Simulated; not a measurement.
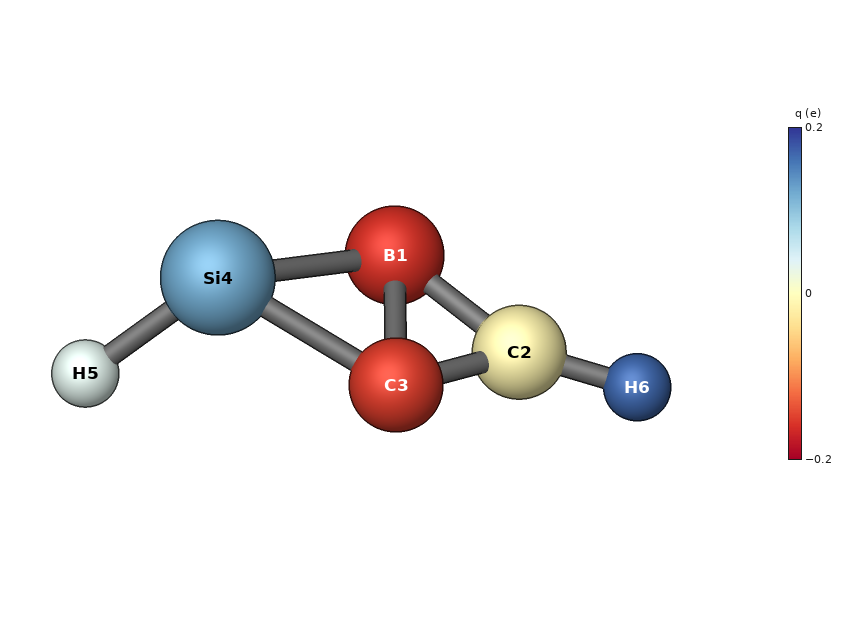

Atoms are coloured by their Mulliken charges. The species is neutral and a spin doublet. Computed geometry: PBE0-D4/def2-TZVP optimisation. No frequency run is at hand to confirm it as a minimum. Level of theory: UKS PBE0-D4/def2-TZVP.

List the Mulliken charges.

| atom | value (e) |
| --- | --- |
| B1 | −0.16 |
| C2 | −0.01 |
| C3 | −0.15 |
| Si4 | 0.12 |
| H5 | 0.03 |
| H6 | 0.17 |

Mulliken values depend strongly on the basis set and can even reverse the polarity of a bond.

Time and hardware: the PBE0-D4/def2-TZVP run behind this (6 atoms in its input) took 60 s of wall time on 2 threads of Arm Neoverse V1. The host was shared, so the time is rough. The program was a development build.
